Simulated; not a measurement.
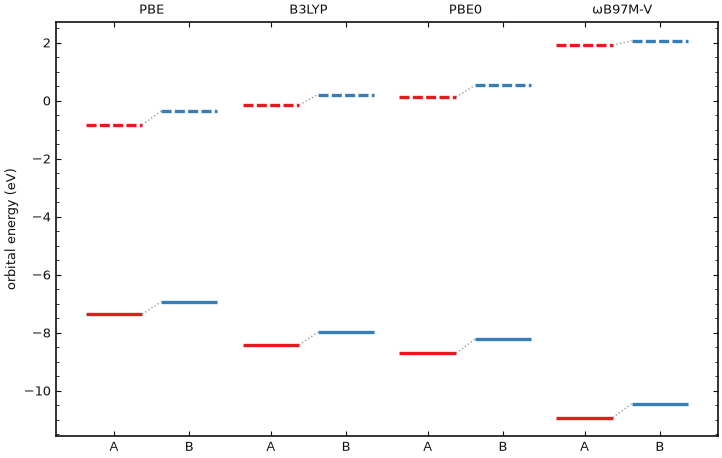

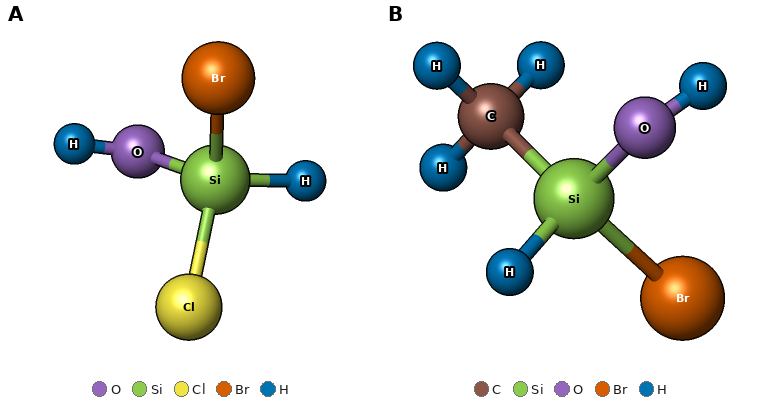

One change: A, SiH₂OBrCl (SMILES O[Si@H](Cl)Br), becomes B, CH₅BrOSi (SMILES C[Si@H](O)Br). Cl on Si is replaced by CH₃. HOMO (solid) and LUMO (dashed) computed in def2-TZVPP at PBE0-D4/def2-TZVP geometries, both minima by their frequencies, gas phase. Empty levels above zero depend strongly on the basis.

Question: What does the change do to HOMO and LUMO?

Answer: PBE: the HOMO rises by 0.43 eV, the LUMO rises by 0.47 eV, and the separation goes from 6.53 to 6.58 eV. B3LYP: the HOMO rises by 0.44 eV, the LUMO rises by 0.35 eV, and the separation goes from 8.28 to 8.19 eV. PBE0: the HOMO rises by 0.48 eV, the LUMO rises by 0.40 eV, and the separation goes from 8.83 to 8.75 eV. ωB97M-V: the HOMO rises by 0.48 eV, the LUMO rises by 0.16 eV, and the separation goes from 12.84 to 12.51 eV.

Question: Do the functionals agree on the effect?

Answer: They agree on the direction for both levels; the HOMO shift lies between 0.43 and 0.48 eV and the LUMO shift between 0.16 and 0.47 eV, while the separations themselves differ by up to 6.3 eV between functionals.
